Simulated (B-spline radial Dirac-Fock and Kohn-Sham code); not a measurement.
Atomic Ts. Level of theory: Dirac partial waves in the static Dirac–Fock field with Furness–McCarthy exchange, no polarisation or absorption; calculated with a B-spline radial code.

Predict the main features of the following plot. Integrated elastic and transport cross sections for electrons against energy.

The elastic and first transport cross sections are 48.1 and 20.5 bohr² at 58.8 eV, 4.06 and 0.181 bohr² at 12.9 keV and 1.22 and 0.00825 bohr² at 114 keV. Their ratio rises overall from 2.3 to 150 as the scattering turns forward. The model is rough under about 200 eV.

Here it is:

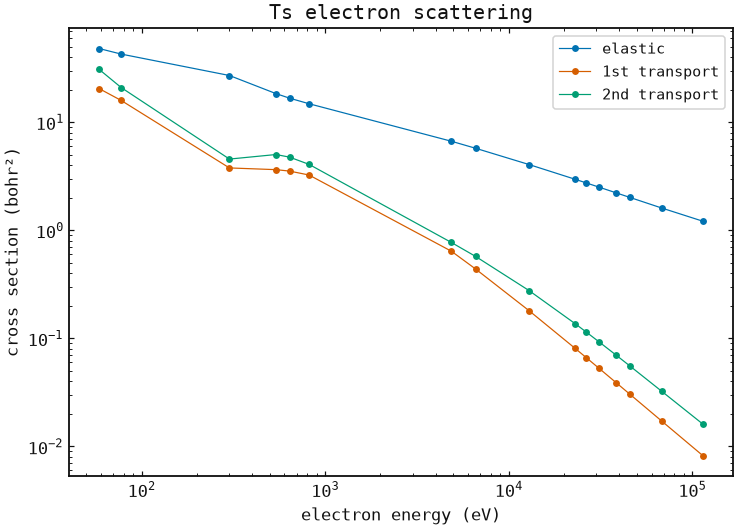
